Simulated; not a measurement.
# ZrS2/ZrSe2 (heterobilayer): band gap by G0W0 on PBE

Wanted: the gap of ZrS2/ZrSe2 (heterobilayer) with a many-body correction, and the time that it takes.

Calculated with an electronic-structure code; PBE, then G0W0 on it, plane waves, PAW.

## Step 1: The structure

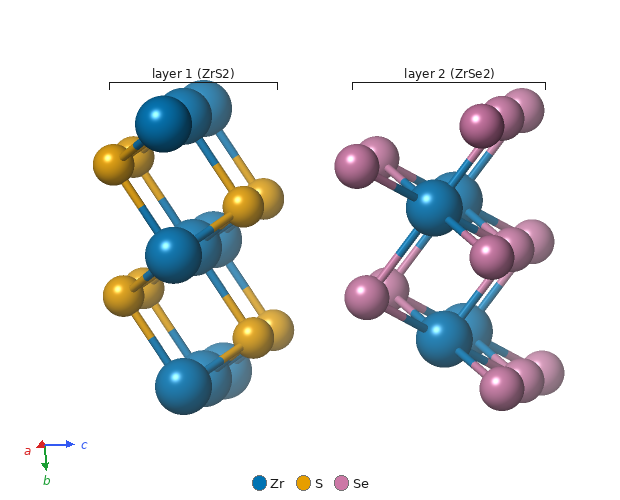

Start, viewed from the side, with the c axis across the page; zirconium blue, sulfur orange, selenium pink. 2×2×1 cells are drawn. Bonds to atoms that aren't drawn are left out. Some periodic images of atoms are drawn too.

The cell holds 6 atoms: 2 Zr, 2 S and 2 Se. Cell: a = 3.701 Å, b = 3.701 Å, c = 41.300 Å, α = 90.0°, β = 90.0°, γ = 120.0°. Regions: layer 1 (ZrS2), 3 atoms (1 Zr and 2 S); layer 2 (ZrSe2), 3 atoms (1 Zr and 2 Se). Vacuum lies along c.

The structure was relaxed with PBE-D3(BJ). The runs that relaxed it are not among those shown. The Coulomb interaction is cut off across the vacuum.

## Step 2: Bands along the symmetry lines

Levels along a band path and on the mesh show where this functional puts the band edges.

This step: DFT, PBE, plane waves, PAW; PAW set soft_1.

Input file input.yaml:

```yaml
crystal:
  lattice:
    - [3.7013494777, 0.0, 0.0]
    - [-1.8506747389, 3.205462676, 0.0]
    - [0.0, 0.0, 41.3]
  atoms:
    - { symbol: Zr, position: [0.0, 0.0, 0.4252441365] }
    - { symbol: S, position: [0.3333333333, 0.6666666667, 0.4598859232] }
    - { symbol: S, position: [0.6666666667, 0.3333333333, 0.3905660921] }
    - { symbol: Zr, position: [0.3333333333, 0.6666666667, 0.570327652] }
    - { symbol: Se, position: [0.0, 0.0, 0.6094339079] }
    - { symbol: Se, position: [0.6666666667, 0.3333333333, 0.5313117805] }
  periodic: [true, true, false]
kpoints:
  mp_grid: { grid: [6, 6, 1] }
  band_path:
    path:
      - [0, 0, 0]
      - [0.5, 0, 0]
      - [0.3333333333333, 0.3333333333333, 0]
      - [0, 0, 0]
    npoints: 10
hamiltonian:
  xc: pbe
  pseudopotentials: { kind: paw, paw: { folder: soft_1 } }
scf:
  occupations: { method: fermi_dirac, width: 0.02 }
  n_extra_bands: 6
output:
  eigenvalues: true
  write_density: true
  write_potential: true
  elf: true
  volumetric_format: npy
```

Command:

```sh
$ dft run input.yaml --threads 8 --pin off --max-ram 17510MiB --backend cpu --events-out ev --progress --plain --runs-dir out
```

Numbers of over 12 decimals in the logs are rounded to 6 here.

Log:

```text
scf.n_extra_bands = 6 over 34 filled bands (N_el = 68.0): the run solves 40 bands
Engine: dft, aarch64-unknown-linux-gnu
Pseudopotentials: kind: paw
Pseudopotential: Zr, paw, valence charge 12, recommended cutoff 420 eV (normal), soft_1/Zr.paw
Pseudopotential: S, paw, valence charge 6, recommended cutoff 420 eV (normal), soft_1/S.paw
Pseudopotential: Se, paw, valence charge 16, recommended cutoff 420 eV (normal), soft_1/Se.paw
Functional definition: PBE
  parameter kappa = 0.804
  parameter beta = 0.066725
  exchange = pbe_x(kappa = kappa, mu = beta*pi^2/3)
  correlation = pbe_c(beta = beta)
Crystal: 6 atoms, lattice volume = 490.005 Å³
Basis set: ecut = 420 eV, 9631 PW (Γ)
Bands: 40, of which v1, the nominal top of the filled ones, is band 34 counted from 1 (33 counted from 0)
Symmetry: 6 space group operations
Space group: P3m1 (ITA 156), of the structure as read, at distance tolerance 7.9e-5 Å
k-points: 7 of 36 (time reversal used)
Non-local potential: Zr, projectors of the file, l = 0: 3, l = 1: 2, l = 2: 2, l = 3: 1
Non-local potential: S, projectors of the file, l = 0: 2, l = 1: 2, l = 2: 1
Non-local potential: Se, projectors of the file, l = 0: 2, l = 1: 2, l = 2: 3, l = 3: 1
PAW form: soft (Blöchl's): semilocal exchange-correlation on the pseudo side does not see the compensation charge
PAW one-centre angular grid: Zr, 590 points (default); XC on 64 Gauss nodes
PAW one-centre angular grid: S, 110 points (default); XC on 64 Gauss nodes
PAW one-centre angular grid: Se, 590 points (default); XC on 64 Gauss nodes
Initial wavefunctions: pseudopotential atomic-orbital guess
Functional: x = pbe(κ = 0.804, μ = 0.219515), c = pbe(β = 0.066725)
SCF iter   1: F=—  HF=-21119.936137 eV  |F-HF|=—  |Δ(HF+E_count)|=         —  Δρ=2.41e-2  dr2=4.51e0  ethr=3.10e-3  ⟨swp⟩=12.1  Hψ=1622  notcnv=0
preconditioner: auto → Resta (q_TF=auto, 1.963 Å⁻¹)  ε∞=2.5  [insulator: Δε(μ)=0.728 eV  Ē_g=7.723 eV  σ=0.020 eV  W_gap=1.00  n_scr=30 (ndim 8)  ℏωp=9.5 eV  f_vac=0.691  D(μ)=0.00/eV (n_scr^D=0)  ε∞_Penn≈2.5  vacuum switching on, ρ_ref=4.3e-3 e/Å³]
SCF iter   2: F=—  HF=-21118.748250 eV  |F-HF|=—  |Δ(HF+E_count)|=    1.19e0  Δρ=9.76e-3  dr2=6.87e-1  ethr=3.10e-3  ⟨swp⟩=4.1  Hψ=583  notcnv=0  defer=10
preconditioner: auto → LDOS  [insulator: Δε(μ)=0.164 eV  Ē_g=6.981 eV  σ=0.020 eV  W_gap=0.96  n_scr=30 (ndim 8)  ℏωp=9.5 eV  f_vac=0.691  D(μ)=0.31/eV (n_scr^D=4)  ε∞_Penn≈2.8  β→1.0]
SCF iter   3: F=—  HF=-21118.810931 eV  |F-HF|=—  |Δ(HF+E_count)|=   6.27e-2  Δρ=6.20e-3  dr2=8.23e-1  ethr=1.01e-3  ⟨swp⟩=5.3  Hψ=752  notcnv=0  defer=10
SCF iter   4: F=—  HF=-21118.656748 eV  |F-HF|=—  |Δ(HF+E_count)|=   1.54e-1  Δρ=1.93e-3  dr2=4.51e-2  ethr=1.01e-3  ⟨swp⟩=3.9  Hψ=520  notcnv=0  defer=9
SCF iter   5: F=—  HF=-21118.652474 eV  |F-HF|=—  |Δ(HF+E_count)|=   4.27e-3  Δρ=7.28e-4  dr2=1.10e-2  ethr=6.63e-5  ⟨swp⟩=4.1  Hψ=550  notcnv=0  defer=8
SCF iter   6: F=—  HF=-21118.651072 eV  |F-HF|=—  |Δ(HF+E_count)|=   1.40e-3  Δρ=1.74e-4  dr2=4.53e-4  ethr=1.62e-5  ⟨swp⟩=3.1  Hψ=513  notcnv=0  defer=8
SCF iter   7: F=—  HF=-21118.651086 eV  |F-HF|=—  |Δ(HF+E_count)|=   1.38e-5  Δρ=8.97e-5  dr2=1.19e-4  ethr=6.67e-7  ⟨swp⟩=3.1  Hψ=493  notcnv=0  defer=8
SCF iter   8: F=—  HF=-21118.651113 eV  |F-HF|=—  |Δ(HF+E_count)|=   2.68e-5  Δρ=5.46e-5  dr2=1.52e-4  ethr=1.75e-7  ⟨swp⟩=3.1  Hψ=460  notcnv=0  defer=8
SCF iter   9: F=—  HF=-21118.651100 eV  |F-HF|=—  |Δ(HF+E_count)|=   1.32e-5  Δρ=1.63e-5  dr2=2.42e-5  ethr=1.75e-7  ⟨swp⟩=2.1  Hψ=350  notcnv=0  defer=8
SCF iter  10: F=—  HF=-21118.651261 eV  |F-HF|=—  |Δ(HF+E_count)|=   1.62e-4  Δρ=9.41e-6  dr2=6.93e-6  ethr=3.56e-8  ⟨swp⟩=2.3  Hψ=360  notcnv=0  defer=8
SCF iter  11: F=—  HF=-21118.651260 eV  |F-HF|=—  |Δ(HF+E_count)|=   8.15e-7  Δρ=5.24e-6  dr2=6.01e-7  ethr=1.02e-8  ⟨swp⟩=2.7  Hψ=377  notcnv=0  defer=8
SCF iter  12: F=-21118.651260 eV  HF=-21118.651260 eV  |F-HF|=3.02e-8  |Δ(HF+E_count)|=   6.36e-8  Δρ=2.24e-6  dr2=5.50e-8  ethr=1.47e-10  ⟨swp⟩=11.9  Hψ=1295  notcnv=0
SCF 1 converged in 12 iterations: F = -21118.651260 eV  dr2 = 5.50e-8
  greatest PAW one-centre occupation: 1.000 electrons in one spin orbital (limit 2), on the Se atom at site 5 (counted from 0), in its partial waves of l = 2
NSCF: frozen V_eff on 31 k-points
WARN: The output density's exchange-correlation potential varies sharply where the density is thin. Do not read a vacuum level from v_tot or v_xc, or from such a field of the output density. On a cell that repeats whose density bears no net charge and no dipole along the vacuum's axis use v_es (v_loc + v_h of the components); under efield.dipole_correction with no amplitude use v_es + v_field, which holds any externa [...]
SCF converged after 12 iterations
Free energy (F): -21118.651260 eV
Harris-Foulkes:  -21118.651260 eV  (|F-HF|=3.02e-8)
Internal energy: -21118.650995 eV  (E = F + TS)
E sigma→0 (E₀):  -21118.651128 eV
Entropy (-TS):   -0.000266 eV (-0.044 meV/atom)
Fermi energy:    -5.344090 eV
--- Per-component energies (eV) ---
  E_band       = -2008.600443
  E_kinetic    = 1064.897756
  E_local      = -243910.338946  (includes V_loc(G=0)·N_el)
  E_nonlocal   = -494.733134
  E_hartree    = 121314.045093
  E_xc         = -659.476025
  E_vxc        = -714.206060  (∫ρ·V_xc dr)
  E_paw        = -11403.571639  (= ΣΔE_a)
  E_vpaw       = -582.346748  (= ΣTr[D̂ρ^β])
  E_aug_tail   = -0.000797  (compensation charges beyond the density's cutoff)
  E_ewald      = 112970.526698
  E_smearing   = -0.000266  (= −TS)
  E_closure    = 0.000000  (closes the sum)
  Σ components = -21118.651260   (vs F -21118.651260, Δ=0.00e0)
--- Band table (eV; the first three rows and the last of 7) ---
  k-point 0: bands = [... 30 lower, -6.4963, -6.4104, -5.4361, -5.4361, -4.7768, -4.7768, -4.3790, -4.3790, ... 2 higher]
  k-point 1: bands = [... 30 lower, -7.0483, -6.8325, -6.2145, -6.1473, -4.7309, -4.4960, -4.0645, -3.5932, ... 2 higher]
  k-point 2: bands = [... 30 lower, -7.4439, -7.1619, -6.8004, -6.5335, -5.0613, -5.0088, -3.3517, -3.0390, ... 2 higher]
  k-point 6: bands = [... 30 lower, -7.9523, -7.7724, -7.7704, -7.4762, -4.1318, -3.4877, -3.3049, -3.2702, ... 2 higher]
```

Elapsed: 7 s, on 8 threads of Arm Neoverse V1, shared host; peak memory 1.4 GiB; 53 s of CPU time.

Reading the cycles: dr2 is the Hartree energy of the density residual (eV), the measure of convergence; HF is the Harris–Foulkes estimate of the energy, which meets the free energy F at convergence.

Numbers from this step:

* filled bands: 34
* gap: 0.1950 eV
* valence top at: Γ
* conduction bottom at: M
* least direct gap: 0.6593 eV
* cell height: 41.3 Å
* thickness between outer atoms: 9.039 Å
* ionisation potential (top face): 5.397 eV
* electron affinity (top face): 5.202 eV

Over mesh and path the gap is 0.195 eV, from k = Γ to k = (0.500, 0.000, 0.000). The least direct gap found is 0.659 eV, at k = Γ. The program's warnings for this run: xc potential rough in thin density.

The electronic bands at the labelled points (eV, zero at the top of the highest nominally filled band):

| point | band 31 | band 32 | band 33 | band 34 | band 35 | band 36 | band 37 | band 38 |
| --- | --- | --- | --- | --- | --- | --- | --- | --- |
| Γ | -1.06 | -0.97 | 0.00 | 0.00 | 0.66 | 0.66 | 1.06 | 1.06 |
| M | -2.06 | -1.99 | -1.64 | -1.07 | 0.20 | 0.23 | 2.30 | 2.55 |
| K | -2.52 | -2.34 | -2.33 | -2.04 | 1.30 | 1.95 | 2.13 | 2.17 |
| Γ | -1.06 | -0.97 | 0.00 | 0.00 | 0.66 | 0.66 | 1.06 | 1.06 |

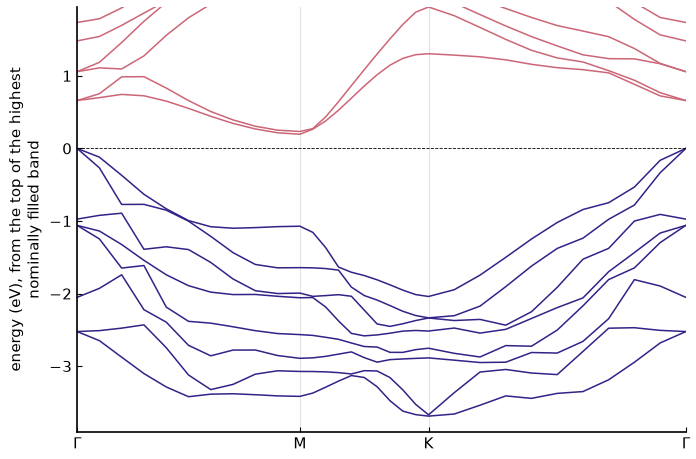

Electronic bands along the path; lines of filled and empty bands in two colours.

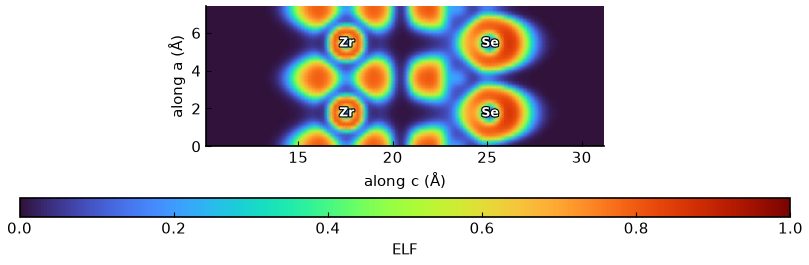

ELF in the ca plane at fractional y = 0.000, with atoms of Zr and Se within 0.2 Å of it. It is the smooth field of the valence electrons, not physical close to the nuclei. The map starts off the cell's origin, so that atoms lie inside it. The far vacuum is left out of the map.

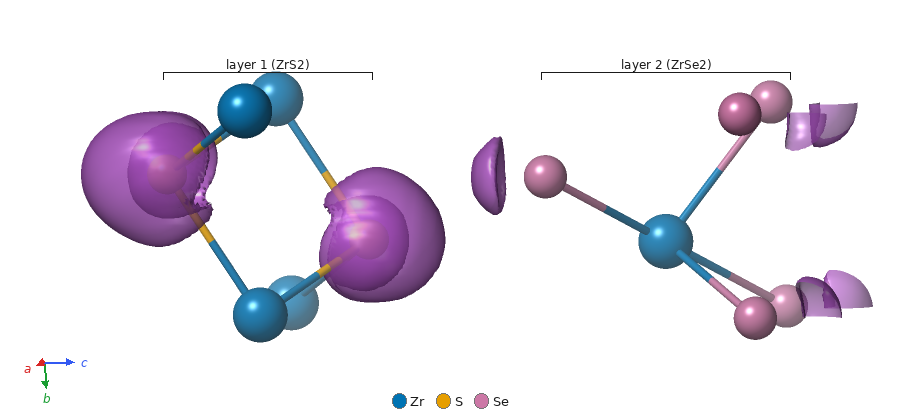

Surface of ELF = 0.83. Bonds to atoms that aren't drawn are left out.

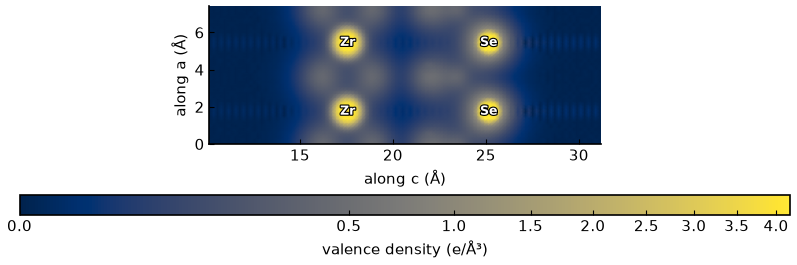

Valence density in the ca plane at fractional y = 0.000, with atoms of Zr and Se within 0.2 Å of it. It is the smooth field of the valence electrons, not physical close to the nuclei. The map starts off the cell's origin, so that atoms lie inside it. The colour scale is stretched toward low values. The far vacuum is left out of the map.

## Step 3: One-shot GW

G0W0 replaces the xc potential by a self-energy built once from the orbitals of the start. Levels are corrected in the window of bands that the input names, at points of the mesh.

This step: G0W0 on PBE, plane waves, PAW; PAW set soft_1.

input.yaml, the sections that differ from step 2:

```yaml
kpoints:
  mp_grid: { grid: [6, 6, 1] }
scf:
  occupations: { method: fixed }
  convergence: { dr2_threshold: 1.0e-10 }
gw:
  n_empty_bands: 722
  ecut_chi: 75.0
  qp_bands: [v2, c2]
  qp_kpoints: band_edges
  screening: { model: contour_deformation }
# crystal, hamiltonian: as in step 2
# output: removed
```

Log:

```text
[...]
Crystal: 6 atoms, lattice volume = 490.005 Å³
Basis set: ecut = 420 eV, 9631 PW (Γ)
Bands: 41, of which v1, the nominal top of the filled ones, is band 34 counted from 1 (33 counted from 0)
Symmetry: 6 space group operations
[...]
k-points: 7 of 36 (time reversal used)
[...]
SCF iter   1: F=—  HF=-21119.931855 eV  |F-HF|=—  |Δ(HF+E_count)|=         —  Δρ=2.40e-2  dr2=4.48e0  ethr=3.10e-3  ⟨swp⟩=6.9  Hψ=1274  notcnv=0  defer=30
[...]
SCF iter  15: F=-21118.651215 eV  HF=-21118.651215 eV  |F-HF|=2.58e-10  |Δ(HF+E_count)|=  1.13e-10  Δρ=7.71e-8  dr2=4.61e-11  ethr=1.00e-12  ⟨swp⟩=21.4  Hψ=1519  notcnv=0
SCF 1 converged in 15 iterations: F = -21118.651215 eV  dr2 = 4.61e-11
[...]
NSCF: frozen V_eff on 7 k-points
G₀W₀ screening: q 1/7
[... further progress lines ...]
SCF converged after 15 iterations
Free energy (F): -21118.651215 eV
[...]
Internal energy: -21118.651215 eV  (E = F + TS)
E sigma→0 (E₀):  -21118.651215 eV
Fermi energy:    -5.434580 eV
[...]
--- Band table (eV; the first three rows and the last of 7) ---
  k-point 0: bands = [... 30 lower, -6.4974, -6.4099, -5.4346, -5.4346, -4.7780, -4.7780, -4.3783, -4.3783, ... 3 higher]
  k-point 1: bands = [... 30 lower, -7.0494, -6.8328, -6.2137, -6.1460, -4.7321, -4.4952, -4.0658, -3.5923, ... 3 higher]
  k-point 2: bands = [... 30 lower, -7.4449, -7.1626, -6.7995, -6.5321, -5.0618, -5.0086, -3.3529, -3.0400, ... 3 higher]
  k-point 6: bands = [... 30 lower, -7.9532, -7.7713, -7.7696, -7.4753, -4.1330, -3.4872, -3.3058, -3.2713, ... 3 higher]
--- G₀W₀: contour deformation, 8 samples at zero and on the imaginary axis and 2 off it, 36 q-points, 722 empty bands' worth ---
  eigenvalues of the whole cell's RPA ε∞ on this k-mesh (on a slab, of 1 + 4πα/V) = 1.2370, 6.7198, 6.7198; static W/v taken at q = 0 is 0.319375
  gw.qp_kpoints: band_edges: 4 of 7 stored k-points solved, in 1 pass; an edge of the gap read off the rows below is read off those points alone
    valence top: of the k-points left out ik 4 came nearest to being solved in a further pass, in band 34 (counted from 1, as in the quasiparticle table): it holds the edge there only if its correction is more favourable than any solved in that band by at least 0.998 eV; those differ by 0.116 eV
    conduction bottom: of the k-points left out ik 5 came nearest to being solved in a further pass, in band 35 (counted from 1, as in the quasiparticle table): it holds the edge there only if its correction is more favourable than any solved in that band by at least 0.723 eV; those differ by 0.234 eV
    ik  band        ε_KS         Σx   Σc(E_QP)       V_xc       Z   E_QP_lin       E_QP  E_QP is
     0    33     -5.4346   -17.4793     1.4086   -15.7812  0.7101    -5.7282    -5.7240  root
     0    34     -5.4346   -17.4793     1.4086   -15.7812  0.7101    -5.7282    -5.7240  root
     0    35     -4.7780   -10.3474    -4.8896   -15.8807  0.6986    -4.1028    -4.1343  root
     0    36     -4.7780   -10.3474    -4.8896   -15.8807  0.6986    -4.1028    -4.1343  root
     1    33     -6.2137   -17.1555     1.8125   -15.0046  0.6981    -6.5586    -6.5520  root
     1    34     -6.1460   -16.8066     1.2191   -15.3214  0.7010    -6.4160    -6.4121  root
     1    35     -4.7321   -10.2238    -4.6213   -15.4311  0.6987    -4.1212    -4.1461  root
     1    36     -4.4952   -10.3908    -4.5594   -15.4276  0.6940    -4.0028    -4.0178  root
     2    33     -6.7995   -17.3001     2.0900   -14.8524  0.6838    -7.1649    -7.1571  root
     2    34     -6.5321   -17.2070     1.7413   -15.1197  0.6956    -6.8854    -6.8780  root
     2    35     -5.0618    -9.9327    -4.2840   -14.7113  0.7033    -4.5515    -4.5672  root
     2    36     -5.0086   -10.1483    -4.2265   -14.8376  0.7015    -4.5326    -4.5457  root
     3    33     -7.0781   -17.2251     2.2255   -14.5970  0.6822    -7.4921    -7.4807  root
     3    34     -6.5067   -17.4552     1.9516   -15.1220  0.6971    -6.8973    -6.8883  root
     3    35     -5.2403   -10.2336    -3.9904   -14.6337  0.7043    -4.8215    -4.8306  root
     3    36     -5.2042   -10.1163    -4.1702   -14.8055  0.7026    -4.6683    -4.6853  root
```

The job ended after 14 min (8 threads; peak memory 14 GiB).

This step gave:

| Property | Result |
| --- | --- |
| bands summed | 756 |
| plane waves in the screening matrix | 761 |
| q-points in the mesh | 36 |
| G0W0 gap over the corrected points | 0.8935 eV |
| k of the valence top | 0, 0, 0 |
| k of the conduction bottom | 0, -0.5, 0 |
| starting gap on the mesh | 0.1943 eV |
| Z at the valence top | 0.7101 |
| Z at the conduction bottom | 0.7043 |
| least direct G0W0 gap over the corrected points | 1.590 eV |

Over 4 of 7 irreducible mesh points the G0W0 gap is 0.893 eV, from k = Γ to k = (0.000, -0.500, 0.000). The PBE gap of this run on the mesh is 0.194 eV. The two states that bound the G0W0 gap lie that far apart at the start, so the correction of the gap is 0.893 − 0.194 = +0.699 eV. The start of this run differs from the step before in occupations.

Labels follow the order of the start: v1 is the top filled band, c1 the lowest empty one; levels that stay degenerate share a row, the window can cut a multiplet, doubted levels are not marked in this list, bands outside the window were not corrected, and the list may be a part of the corrected levels. The levels before and after the correction (eV, zero at the valence-band top of each column):

|  | conduction bottom | valence top |
| --- | --- | --- |
| Kohn-Sham | 0.19 | 0.00 |
| G0W0 | 0.89 | 0.00 |

|  | level | occupation | energy (eV) |
| --- | --- | --- | --- |
| Kohn-Sham | Γ v2-v1 | 2 | 0.000 |
| Kohn-Sham | Γ c1-c2 | 0 | 0.657 |
| Kohn-Sham | (0 -0.5 0) v2 | 2 | -1.643 |
| Kohn-Sham | (0 -0.5 0) v1 | 2 | -1.072 |
| Kohn-Sham | (0 -0.5 0) c1 | 0 | 0.194 |
| Kohn-Sham | (0 -0.5 0) c2 | 0 | 0.230 |
| G0W0 | Γ v2-v1 | 2 | 0.000 |
| G0W0 | Γ c1-c2 | 0 | 1.590 |
| G0W0 | (0 -0.5 0) v2 | 2 | -1.757 |
| G0W0 | (0 -0.5 0) v1 | 2 | -1.164 |
| G0W0 | (0 -0.5 0) c1 | 0 | 0.893 |
| G0W0 | (0 -0.5 0) c2 | 0 | 1.039 |

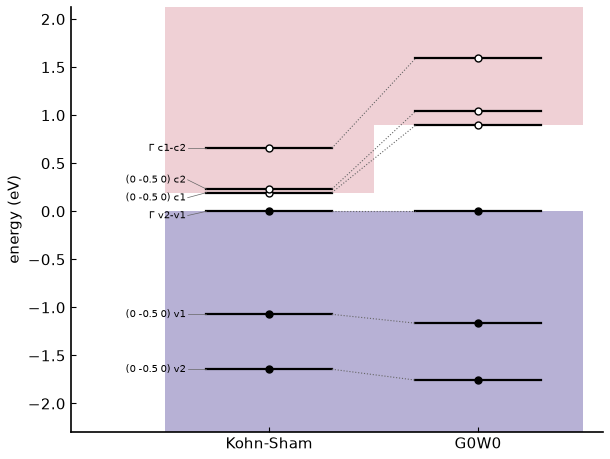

Levels before and after the correction. Shaded: valence and conduction bands. Filled marks are occupied levels, open marks empty ones.

The parts of the quasiparticle energy for the two states that bound the G0W0 gap, in eV on the run's own scale (QP = start + Σx + Σc − Vxc, with Σc at the quasiparticle energy):

| edge | k | band | start | Σx | Σc | Vxc | Z | QP |
| --- | --- | --- | --- | --- | --- | --- | --- | --- |
| valence top | Γ | 33 | −5.435 | −17.479 | 1.409 | −15.781 | 0.710 | −5.724 |
| conduction bottom | (0.000, -0.500, 0.000) | 35 | −5.240 | −10.234 | −3.990 | −14.634 | 0.704 | −4.831 |

[end of part 1 of 2]

[Paths, hosts, dates, memory and timing lines, banners, echoed tables and standing remarks are left out of the program output.]

[Logs are printed without paths, hosts, clocks, repeated set-up lines and the standing remarks that a program may print on its own settings, such as how far it seeks lower states.]

[Runs of the session that timed out or met a known fault of the program may be left out.]

[Cells called generated may have been cut or substituted from an entry of the Crystallography Open Database or the Materials Project.]

[Hosts, paths, dates, database ids (printed as entryN), source tags and the programs' standing remarks are cut or masked in the printed files.]
